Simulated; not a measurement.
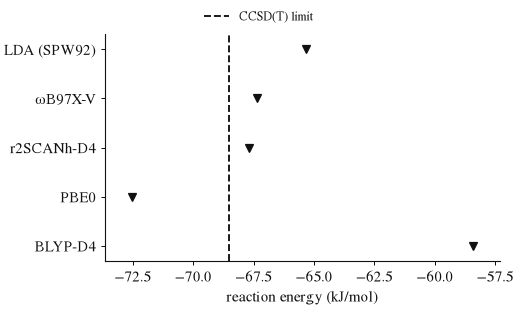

Electronic reaction energy of BAsNH₅ (B[AsH]N) + H₂ ([H][H]) → BAsH₄ (B[AsH2]) + NH₃ (N) (SMILES in brackets) at several levels (functionals in def2-TZVPP unless a basis is named), isolated molecules at PBE0-D4 triple-zeta geometries, minima by their frequencies, no zero-point or thermal terms. The line is frozen-core CCSD(T) at the basis limit (MP2 extrapolated from triple and quadruple zeta, plus CCSD(T) less MP2 in a smaller set). No dispersion term is added to PBE0.

### Which level comes closest to the line (CCSD(T) limit), and which misses most?

Closest r2SCANh-D4 (−67.7 kJ/mol), against −68.5 kJ/mol; farthest BLYP-D4 (−58.4 kJ/mol).

### Give the values.

```
        level  kJ/mol  less CCSD(T) limit
  LDA (SPW92)   −65.3                 3.2
      ωB97X-V   −67.4                 1.2
   r2SCANh-D4   −67.7                 0.9
         PBE0   −72.5                −4.0
      BLYP-D4   −58.4                10.1
CCSD(T) limit   −68.5                 0.0
```

Known limits of this run: no scalar relativity up to krypton; outer-core shells are correlated without core-valence functions, which makes the correlated values less sure.
